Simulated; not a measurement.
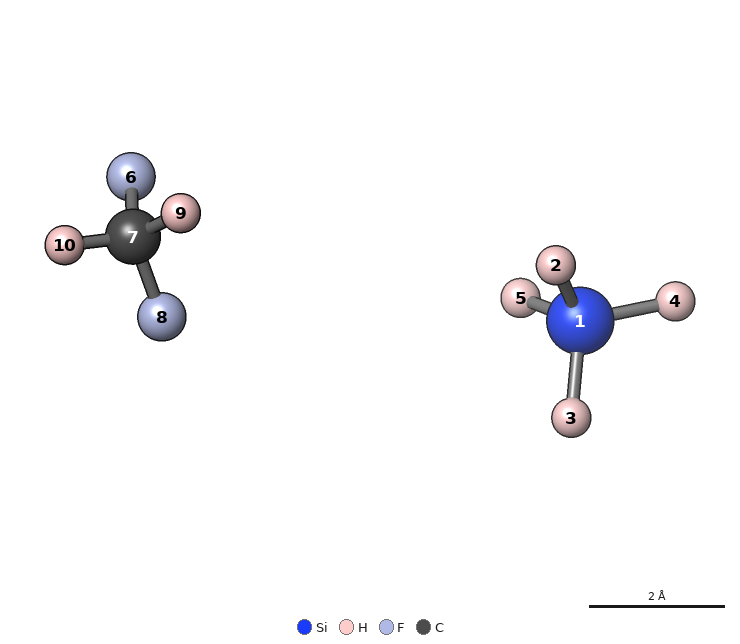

Simulated data, not a measurement (program: the program).

Geometry: a pair of rigid molecules at a changed separation.

What is the geometry at C7?

Answer. C7 has 4 neighbours (F6 at 1.35, F8 at 1.35, H9 at 1.09, H10 at 1.09 Å); the arrangement is tetrahedral.

What is the geometry at Si1?

Answer. Si1 has 4 neighbours (H2 at 1.49, H3 at 1.48, H4 at 1.49, H5 at 1.48 Å); the arrangement is tetrahedral.

Run time: the PBE-D4/def2-TZVPPD run behind this (10 atoms in its input) took 2.5 s on 4 threads of Arm Neoverse N1. The host was shared with other jobs. The program was a development build.
